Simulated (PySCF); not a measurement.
# C₃H₈BF: core binding energies at several levels of theory, part 2 of 3

PySCF 2.14.0. Atoms count from 0.

## 6. Core holes by ΔSCF: PBE, X2C

The job: settings as JSON, then the geometry in Å.

```
{"job": {"kind": "xps", "xc": "PBE"}, "charge": 0, "multiplicity": 1}
B      1.650659     0.776754    -0.006021
C      0.843945    -0.547715     0.121422
C     -0.557911    -0.614574    -0.474508
C     -1.546309     0.248161     0.273883
F     -1.618040    -0.146014     1.591750
H      2.735636     0.867576     0.524026
H      1.250434     1.720808    -0.655099
H      0.823046    -0.850748     1.185130
H      1.508011    -1.311634    -0.336273
H     -0.547358    -0.280134    -1.526226
H     -0.934728    -1.651272    -0.478757
H     -2.555786     0.172397    -0.164850
H     -1.239049     1.309814     0.250720
```

Level: delta-SCF UKS PBE, pcX-2 on the ionised atom, pcseg-1 elsewhere, spin-free X2C.

The log of the run:

```text
ground state, core basis on atom 0 (B), 141 functions
  cycle   1  E = -243.51421616  |g| = 5.28e-01
  cycle   2  E = -243.42496645  |g| = 8.48e-01
  cycle   3  E = -243.58015759  |g| = 8.24e-02
  cycle   4  E = -243.58127725  |g| = 4.11e-02
  cycle   5  E = -243.58163036  |g| = 7.96e-03
  cycle   6  E = -243.58164456  |g| = 2.67e-03
  cycle   7  E = -243.58164613  |g| = 3.65e-04
  E(ground) = -243.58137980 Eh
hole in B 1s of atom 0
  cycle   1  E = -235.98735240  |g| = 1.16e+00
  cycle   2  E = -233.47662996  |g| = 2.18e+00
  cycle   3  E = -236.15958694  |g| = 7.45e-01
  cycle   4  E = -236.35817261  |g| = 2.58e-01
  cycle   5  E = -236.23547485  |g| = 4.43e-01
  cycle   6  E = -236.39229983  |g| = 9.15e-02
  cycle   7  E = -236.35323268  |g| = 2.41e-01
  cycle   8  E = -236.39114543  |g| = 9.65e-02
  cycle   9  E = -236.39592271  |g| = 5.97e-02
  cycle  10  E = -236.39881453  |g| = 7.80e-03
  cycle  11  E = -236.39886352  |g| = 2.84e-03
  cycle  12  E = -236.39886819  |g| = 8.81e-04
  cycle  13  E = -236.39886878  |g| = 1.09e-03
  cycle  14  E = -236.39886960  |g| = 3.65e-04
  E(ion) = -236.39857298 Eh   <S^2> = 0.8974   hole on atom = 1.000   binding energy = 195.454 eV
ground state, core basis on atom 1 (C), 141 functions
  cycle   1  E = -243.58784874  |g| = 7.20e-02
  cycle   2  E = -243.58779423  |g| = 2.00e-02
  cycle   3  E = -243.58771098  |g| = 2.70e-02
  cycle   4  E = -243.58789410  |g| = 1.52e-03
  cycle   5  E = -243.58789559  |g| = 4.47e-04
  E(ground) = -243.58789586 Eh
hole in C 1s of atom 1
  cycle   1  E = -232.38801829  |g| = 1.53e+00
  cycle   2  E = -231.45475534  |g| = 2.02e+00
  cycle   3  E = -232.89625459  |g| = 3.36e-01
  cycle   4  E = -232.93941649  |g| = 1.08e-01
  cycle   5  E = -232.94310054  |g| = 5.41e-02
  cycle   6  E = -232.94410441  |g| = 1.13e-02
  cycle   7  E = -232.94415117  |g| = 3.48e-03
  cycle   8  E = -232.94415736  |g| = 7.39e-04
  cycle   9  E = -232.94415740  |g| = 2.21e-04
  E(ion) = -232.94399149 Eh   <S^2> = 0.7601   hole on atom = 1.000   binding energy = 289.635 eV
ground state, core basis on atom 2 (C), 141 functions
  cycle   1  E = -243.58877841  |g| = 7.26e-02
  cycle   2  E = -243.58871060  |g| = 2.30e-02
  cycle   3  E = -243.58864038  |g| = 2.86e-02
  cycle   4  E = -243.58883220  |g| = 2.59e-03
  cycle   5  E = -243.58883416  |g| = 4.65e-04
  E(ground) = -243.58880943 Eh
hole in C 1s of atom 2
  cycle   1  E = -232.37436884  |g| = 1.53e+00
  cycle   2  E = -231.26234100  |g| = 2.14e+00
  cycle   3  E = -232.86363136  |g| = 4.04e-01
  cycle   4  E = -232.89896214  |g| = 3.00e-01
  cycle   5  E = -232.92697263  |g| = 6.08e-02
  cycle   6  E = -232.92835067  |g| = 1.23e-02
  cycle   7  E = -232.92842169  |g| = 3.51e-03
  cycle   8  E = -232.92842828  |g| = 9.67e-04
  cycle   9  E = -232.92842837  |g| = 3.00e-04
  E(ion) = -232.92834581 Eh   <S^2> = 0.7606   hole on atom = 1.000   binding energy = 290.086 eV
ground state, core basis on atom 3 (C), 141 functions
  cycle   1  E = -243.59155818  |g| = 7.56e-02
  cycle   2  E = -243.59130917  |g| = 4.55e-02
  cycle   3  E = -243.59134576  |g| = 4.42e-02
  cycle   4  E = -243.59168054  |g| = 5.43e-03
  cycle   5  E = -243.59168774  |g| = 5.63e-04
  cycle   6  E = -243.59168848  |g| = 1.26e-04
  E(ground) = -243.59183231 Eh
hole in C 1s of atom 3
  cycle   1  E = -232.31580986  |g| = 1.52e+00
  cycle   2  E = -228.89982422  |g| = 2.69e+00
  cycle   3  E = -229.33975378  |g| = 1.96e+00
  cycle   4  E = -232.70108471  |g| = 6.59e-01
  cycle   5  E = -232.84025517  |g| = 1.63e-01
  cycle   6  E = -232.85336815  |g| = 1.07e-01
  cycle   7  E = -232.85765262  |g| = 3.23e-02
  cycle   8  E = -232.85808979  |g| = 1.35e-02
  cycle   9  E = -232.85817994  |g| = 3.05e-03
  cycle  10  E = -232.85818428  |g| = 7.66e-04
  cycle  11  E = -232.85818494  |g| = 1.84e-04
  E(ion) = -232.85827067 Eh   <S^2> = 0.7618   hole on atom = 1.000   binding energy = 292.075 eV
ground state, core basis on atom 4 (F), 141 functions
  cycle   1  E = -243.63933196  |g| = 1.38e-01
  cycle   2  E = -243.63873794  |g| = 7.36e-02
  cycle   3  E = -243.63839072  |g| = 8.90e-02
  cycle   4  E = -243.63954185  |g| = 1.73e-03
  cycle   5  E = -243.63954075  |g| = 7.40e-04
  cycle   6  E = -243.63954178  |g| = 1.11e-04
  E(ground) = -243.63952454 Eh
hole in F 1s of atom 4
  cycle   1  E = -217.33778658  |g| = 2.61e+00
  cycle   2  E = -215.36196614  |g| = 2.75e+00
  cycle   3  E = -215.27926863  |g| = 1.58e+00
  cycle   4  E = -218.08881325  |g| = 5.14e-01
  cycle   5  E = -218.22759813  |g| = 1.40e-01
  cycle   6  E = -218.23222257  |g| = 1.00e-01
  cycle   7  E = -218.23714173  |g| = 1.92e-02
  cycle   8  E = -218.23732364  |g| = 4.38e-03
  cycle   9  E = -218.23733416  |g| = 1.93e-03
  cycle  10  E = -218.23733581  |g| = 4.61e-04
  E(ion) = -218.23747866 Eh   <S^2> = 0.7543   hole on atom = 1.000   binding energy = 691.225 eV
```

Wall time 16 s (1 thread of Arm Neoverse V2, shared host); peak memory 0.54 GiB.

The holes in one table. −ε is the ground-state orbital energy:

```
     hole  stands for                environment          ΔSCF (eV)  −ε (eV)   ⟨S²⟩
B1s on B0          B0     boron bonded to C, 2 H  195.45 (doubtful)    177.3  0.897
C1s on C1          C1        sp3 CH2 bonded to B             289.64    268.9  0.760
C1s on C2          C2                    sp3 CH2             290.09    269.3  0.761
C1s on C3          C3        sp3 CH2 bonded to F             292.08    271.0  0.762
F1s on F4          F4  fluorine on an sp3 carbon             691.22    660.1  0.754
```

Doubtful: the ion did not converge, its hole moved, or its ⟨S²⟩ is well above 0.75.

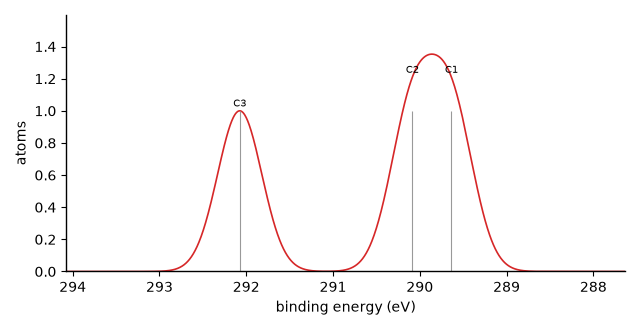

The C1s photoelectron lines, weighted by the number of atoms. Lines are broadened to a width of 0.60 eV (Gaussian).

## 7. Core holes by ΔSCF: HF, X2C

Settings changed since step 6:

```diff
@@ -1,2 +1,2 @@
-{"job": {"kind": "xps", "xc": "PBE"}, "charge": 0, "multiplicity": 1}
+{"job": {"kind": "xps", "xc": "HF"}, "charge": 0, "multiplicity": 1}
 B      1.650659     0.776754    -0.006021
```

Level: delta-SCF UKS HF, pcX-2 on the ionised atom, pcseg-1 elsewhere, spin-free X2C.

The log of the run:

```text
ground state, core basis on atom 0 (B), 141 functions
  cycle   1  E = -242.35305727  |g| = 5.47e-01
  cycle   2  E = -242.42333035  |g| = 2.84e-01
  cycle   3  E = -242.43809449  |g| = 6.36e-02
  cycle   4  E = -242.43934661  |g| = 1.25e-02
  cycle   5  E = -242.43939596  |g| = 2.95e-03
  cycle   6  E = -242.43940030  |g| = 8.44e-04
  cycle   7  E = -242.43940073  |g| = 2.06e-04
  E(ground) = -242.43940073 Eh
hole in B 1s of atom 0
  cycle   1  E = -234.83153133  |g| = 1.14e+00
  cycle   2  E = -235.14677885  |g| = 3.85e-01
  cycle   3  E = -235.21534476  |g| = 9.31e-02
  cycle   4  E = -235.21995722  |g| = 2.14e-02
  cycle   5  E = -235.22050913  |g| = 1.21e-02
  cycle   6  E = -235.22079062  |g| = 5.52e-03
  cycle   7  E = -235.22086219  |g| = 2.12e-03
  cycle   8  E = -235.22087321  |g| = 8.12e-04
  cycle   9  E = -235.22087493  |g| = 2.99e-04
  E(ion) = -235.22087493 Eh   <S^2> = 0.7753   hole on atom = 1.000   binding energy = 196.426 eV
ground state, core basis on atom 1 (C), 141 functions
  cycle   1  E = -242.44780896  |g| = 2.57e-02
  cycle   2  E = -242.44787802  |g| = 3.56e-03
  cycle   3  E = -242.44788142  |g| = 1.38e-03
  cycle   4  E = -242.44788195  |g| = 2.75e-04
  E(ground) = -242.44788195 Eh
hole in C 1s of atom 1
  cycle   1  E = -231.23347470  |g| = 1.50e+00
  cycle   2  E = -231.59094693  |g| = 7.60e-01
  cycle   3  E = -231.78114134  |g| = 1.03e-01
  cycle   4  E = -231.78560317  |g| = 2.00e-02
  cycle   5  E = -231.78613697  |g| = 1.23e-02
  cycle   6  E = -231.78645672  |g| = 5.59e-03
  cycle   7  E = -231.78652828  |g| = 1.83e-03
  cycle   8  E = -231.78653434  |g| = 6.83e-04
  cycle   9  E = -231.78653486  |g| = 3.07e-04
  E(ion) = -231.78653486 Eh   <S^2> = 0.7829   hole on atom = 1.000   binding energy = 290.110 eV
ground state, core basis on atom 2 (C), 141 functions
  cycle   1  E = -242.44988921  |g| = 2.74e-02
  cycle   2  E = -242.44997859  |g| = 4.39e-03
  cycle   3  E = -242.44998347  |g| = 1.72e-03
  cycle   4  E = -242.44998426  |g| = 3.02e-04
  E(ground) = -242.44998426 Eh
hole in C 1s of atom 2
  cycle   1  E = -231.21190653  |g| = 1.50e+00
  cycle   2  E = -231.56090229  |g| = 7.76e-01
  cycle   3  E = -231.75843394  |g| = 1.10e-01
  cycle   4  E = -231.76349841  |g| = 2.52e-02
  cycle   5  E = -231.76402802  |g| = 1.61e-02
  cycle   6  E = -231.76442326  |g| = 9.08e-03
  cycle   7  E = -231.76463379  |g| = 2.73e-03
  cycle   8  E = -231.76465060  |g| = 7.84e-04
  cycle   9  E = -231.76465151  |g| = 2.94e-04
  E(ion) = -231.76465151 Eh   <S^2> = 0.7865   hole on atom = 1.000   binding energy = 290.763 eV
ground state, core basis on atom 3 (C), 141 functions
  cycle   1  E = -242.45244371  |g| = 3.05e-02
  cycle   2  E = -242.45255854  |g| = 6.04e-03
  cycle   3  E = -242.45256656  |g| = 2.56e-03
  cycle   4  E = -242.45256813  |g| = 5.29e-04
  cycle   5  E = -242.45256825  |g| = 2.16e-04
  E(ground) = -242.45256825 Eh
hole in C 1s of atom 3
  cycle   1  E = -231.14058930  |g| = 1.48e+00
  cycle   2  E = -231.47903473  |g| = 7.91e-01
  cycle   3  E = -231.67163899  |g| = 1.48e-01
  cycle   4  E = -231.67930330  |g| = 4.59e-02
  cycle   5  E = -231.68032301  |g| = 1.86e-02
  cycle   6  E = -231.68093185  |g| = 1.17e-02
  cycle   7  E = -231.68134156  |g| = 5.13e-03
  cycle   8  E = -231.68141731  |g| = 2.47e-03
  cycle   9  E = -231.68143096  |g| = 1.41e-03
  cycle  10  E = -231.68143610  |g| = 5.96e-04
  cycle  11  E = -231.68143703  |g| = 1.57e-04
  E(ion) = -231.68143703 Eh   <S^2> = 0.7982   hole on atom = 1.000   binding energy = 293.097 eV
ground state, core basis on atom 4 (F), 141 functions
  cycle   1  E = -242.50196579  |g| = 3.84e-02
  cycle   2  E = -242.50205292  |g| = 8.47e-03
  cycle   3  E = -242.50206208  |g| = 4.60e-03
  cycle   4  E = -242.50206511  |g| = 5.52e-04
  cycle   5  E = -242.50206528  |g| = 1.70e-04
  E(ground) = -242.50206528 Eh
hole in F 1s of atom 4
  cycle   1  E = -216.20491115  |g| = 2.56e+00
  cycle   2  E = -216.87143728  |g| = 1.17e+00
  cycle   3  E = -217.09266316  |g| = 8.30e-02
  cycle   4  E = -217.09445898  |g| = 1.83e-02
  cycle   5  E = -217.09467364  |g| = 8.48e-03
  cycle   6  E = -217.09472604  |g| = 2.50e-03
  cycle   7  E = -217.09473169  |g| = 7.19e-04
  cycle   8  E = -217.09473222  |g| = 2.48e-04
  E(ion) = -217.09473222 Eh   <S^2> = 0.7615   hole on atom = 1.000   binding energy = 691.369 eV
```

It took 13 s on 1 thread of Arm Neoverse V2, shared host; peak memory 0.54 GiB.

Binding energies by hole, beside the orbital energy of the ground state; the difference holds orbital relaxation and, for a density functional, its self-interaction error:

```
     hole  stands for                environment  ΔSCF (eV)  −ε (eV)   ⟨S²⟩
B1s on B0          B0     boron bonded to C, 2 H     196.43    207.0  0.775
C1s on C1          C1        sp3 CH2 bonded to B     290.11    305.2  0.783
C1s on C2          C2                    sp3 CH2     290.76    305.8  0.786
C1s on C3          C3        sp3 CH2 bonded to F     293.10    307.8  0.798
F1s on F4          F4  fluorine on an sp3 carbon     691.37    715.6  0.761
```

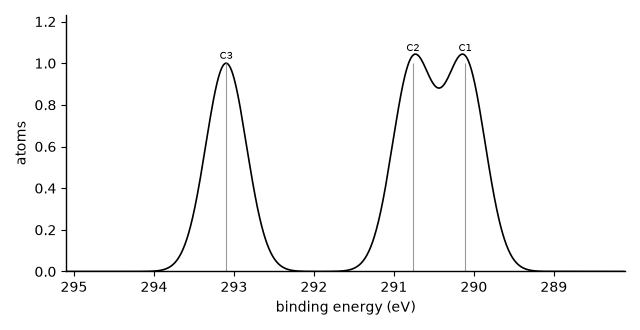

The C1s photoelectron lines, weighted by the number of atoms. Lines are broadened to a width of 0.60 eV (Gaussian).

## 8. Core-electron binding energies: SCAN, X2C

Settings changed since step 7:

```diff
@@ -1,2 +1,2 @@
-{"job": {"kind": "xps", "xc": "HF"}, "charge": 0, "multiplicity": 1}
+{"job": {"kind": "xps", "basis": "pcX-1"}, "charge": 0, "multiplicity": 1}
 B      1.650659     0.776754    -0.006021
```

Level: delta-SCF UKS SCAN, pcX-1 on the ionised atom, pcseg-1 elsewhere, spin-free X2C.

The log of the run:

```text
ground state, core basis on atom 0 (B), 120 functions
  cycle   1  E = -243.71281512  |g| = 5.26e-01
  cycle   2  E = -243.65743893  |g| = 7.56e-01
  cycle   3  E = -243.77399341  |g| = 8.25e-02
  cycle   4  E = -243.77505546  |g| = 3.76e-02
  cycle   5  E = -243.77535971  |g| = 6.93e-03
  cycle   6  E = -243.77537086  |g| = 1.93e-03
  cycle   7  E = -243.77537271  |g| = 4.46e-04
  E(ground) = -243.78059431 Eh
hole in B 1s of atom 0
  cycle   1  E = -236.16267016  |g| = 1.14e+00
  cycle   2  E = -233.95716846  |g| = 2.00e+00
  cycle   3  E = -236.33225696  |g| = 7.27e-01
  cycle   4  E = -236.52428279  |g| = 2.29e-01
  cycle   5  E = -236.54603117  |g| = 1.63e-01
  cycle   6  E = -236.55999052  |g| = 4.40e-02
  cycle   7  E = -236.56093159  |g| = 2.47e-02
  cycle   8  E = -236.56126283  |g| = 1.25e-02
  cycle   9  E = -236.56132251  |g| = 1.10e-02
  cycle  10  E = -236.56141726  |g| = 2.30e-03
  cycle  11  E = -236.56142075  |g| = 2.27e-03
  cycle  12  E = -236.56142506  |g| = 5.76e-04
  cycle  13  E = -236.56142508  |g| = 2.17e-04
  E(ion) = -236.56701033 Eh   <S^2> = 0.8729   hole on atom = 1.000   binding energy = 196.292 eV
ground state, core basis on atom 1 (C), 120 functions
  cycle   1  E = -243.77695344  |g| = 2.96e-02
  cycle   2  E = -243.77684077  |g| = 3.38e-02
  cycle   3  E = -243.77711153  |g| = 3.89e-03
  cycle   4  E = -243.77711505  |g| = 1.69e-03
  cycle   5  E = -243.77711577  |g| = 3.55e-04
  E(ground) = -243.78108808 Eh
hole in C 1s of atom 1
  cycle   1  E = -232.54710327  |g| = 1.51e+00
  cycle   2  E = -231.97490445  |g| = 1.74e+00
  cycle   3  E = -233.06471253  |g| = 3.24e-01
  cycle   4  E = -233.10483543  |g| = 6.50e-02
  cycle   5  E = -233.10598937  |g| = 3.95e-02
  cycle   6  E = -233.10651371  |g| = 9.26e-03
  cycle   7  E = -233.10654435  |g| = 3.75e-03
  cycle   8  E = -233.10655266  |g| = 1.19e-03
  cycle   9  E = -233.10655440  |g| = 4.35e-04
  E(ion) = -233.10864976 Eh   <S^2> = 0.7662   hole on atom = 1.000   binding energy = 290.412 eV
ground state, core basis on atom 2 (C), 120 functions
  cycle   1  E = -243.77748681  |g| = 4.36e-02
  cycle   2  E = -243.77721106  |g| = 5.32e-02
  cycle   3  E = -243.77790145  |g| = 2.98e-03
  cycle   4  E = -243.77790241  |g| = 2.48e-03
  cycle   5  E = -243.77790319  |g| = 5.64e-04
  cycle   6  E = -243.77790420  |g| = 7.04e-05
  E(ground) = -243.78151201 Eh
hole in C 1s of atom 2
  cycle   1  E = -232.52998227  |g| = 1.51e+00
  cycle   2  E = -231.82532184  |g| = 1.84e+00
  cycle   3  E = -233.03295689  |g| = 3.79e-01
  cycle   4  E = -233.07185376  |g| = 2.26e-01
  cycle   5  E = -233.08722206  |g| = 5.25e-02
  cycle   6  E = -233.08819214  |g| = 9.32e-03
  cycle   7  E = -233.08823884  |g| = 3.71e-03
  cycle   8  E = -233.08824999  |g| = 1.55e-03
  cycle   9  E = -233.08825227  |g| = 6.64e-04
  cycle  10  E = -233.08825243  |g| = 2.81e-04
  E(ion) = -233.09061170 Eh   <S^2> = 0.7684   hole on atom = 1.000   binding energy = 290.914 eV
ground state, core basis on atom 3 (C), 120 functions
  cycle   1  E = -243.77647393  |g| = 4.51e-02
  cycle   2  E = -243.77614419  |g| = 5.76e-02
  cycle   3  E = -243.77690486  |g| = 5.03e-03
  cycle   4  E = -243.77690437  |g| = 4.23e-03
  cycle   5  E = -243.77690750  |g| = 5.39e-04
  cycle   6  E = -243.77690785  |g| = 1.35e-04
  E(ground) = -243.78029248 Eh
hole in C 1s of atom 3
  cycle   1  E = -232.46429574  |g| = 1.50e+00
  cycle   2  E = -229.45850786  |g| = 2.45e+00
  cycle   3  E = -229.56311115  |g| = 1.91e+00
  cycle   4  E = -232.88279292  |g| = 5.86e-01
  cycle   5  E = -232.99903332  |g| = 1.22e-01
  cycle   6  E = -233.00611663  |g| = 7.55e-02
  cycle   7  E = -233.00838219  |g| = 2.13e-02
  cycle   8  E = -233.00858845  |g| = 9.51e-03
  cycle   9  E = -233.00863574  |g| = 2.83e-03
  cycle  10  E = -233.00864098  |g| = 8.35e-04
  cycle  11  E = -233.00864116  |g| = 2.99e-04
  E(ion) = -233.01197621 Eh   <S^2> = 0.7712   hole on atom = 1.000   binding energy = 293.021 eV
ground state, core basis on atom 4 (F), 120 functions
  cycle   1  E = -243.77338026  |g| = 4.65e-02
  cycle   2  E = -243.77319209  |g| = 4.53e-02
  cycle   3  E = -243.77368715  |g| = 1.07e-02
  cycle   4  E = -243.77370286  |g| = 5.74e-03
  cycle   5  E = -243.77370801  |g| = 4.97e-04
  E(ground) = -243.77929643 Eh
hole in F 1s of atom 4
  cycle   1  E = -217.45436767  |g| = 2.57e+00
  cycle   2  E = -217.03894504  |g| = 2.23e+00
  cycle   3  E = -218.20256784  |g| = 5.01e-01
  cycle   4  E = -218.29232907  |g| = 2.45e-01
  cycle   5  E = -218.32092509  |g| = 4.99e-02
  cycle   6  E = -218.32190656  |g| = 1.49e-02
  cycle   7  E = -218.32202778  |g| = 3.51e-03
  cycle   8  E = -218.32203445  |g| = 1.33e-03
  cycle   9  E = -218.32203469  |g| = 3.04e-04
  E(ion) = -218.33283765 Eh   <S^2> = 0.7564   hole on atom = 1.000   binding energy = 692.433 eV
```

Run time: 22 s. Hardware: 1 thread of Arm Neoverse V2, shared host; peak memory 0.54 GiB.

The holes in one table. −ε is the ground-state orbital energy:

```
     hole  stands for                environment          ΔSCF (eV)  −ε (eV)   ⟨S²⟩
B1s on B0          B0     boron bonded to C, 2 H  196.29 (doubtful)    180.2  0.873
C1s on C1          C1        sp3 CH2 bonded to B             290.41    273.2  0.766
C1s on C2          C2                    sp3 CH2             290.91    273.7  0.768
C1s on C3          C3        sp3 CH2 bonded to F             293.02    275.5  0.771
F1s on F4          F4  fluorine on an sp3 carbon             692.43    665.7  0.756
```

Doubtful: the ion did not converge, its hole moved, or its ⟨S²⟩ is well above 0.75.

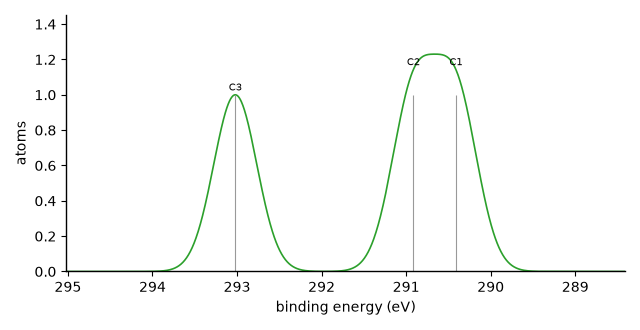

The C1s photoelectron lines, weighted by the number of atoms. Lines are broadened to a width of 0.60 eV (Gaussian).

(Continued in part 3 of 3.)
